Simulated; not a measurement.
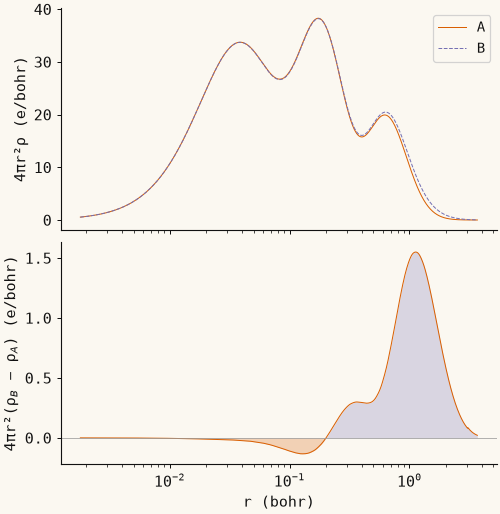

Two charge states of nickel were computed: Ni²⁺ in [Ar] 3d8 (both spins equally filled); Ni⁴⁺ in [Ar] 3d6 (both spins equally filled). Computed with the in-house radial solver: non-relativistic Kohn-Sham, PBE, spin-polarised, spherical densities, point nucleus.

The plot shows both radial densities and the radial density of run B less that of run A; on the logarithmic r axis, areas aren't charges.

Question: Assign A and B and describe the change of the density.

Answer: A is Ni⁴⁺ in [Ar] 3d6 (both spins equally filled); B is Ni²⁺ in [Ar] 3d8 (both spins equally filled). B holds 2.0 electrons more than A where the difference is positive (most at r = 1.1 bohr) and hardly less anywhere, a net change of +2. The energy of B less that of A is −95.6 eV.

Time and hardware: of two timed runs behind this, the shorter needed 0.12 s of wall time and the longer 0.13 s, on one thread (processor not recorded).
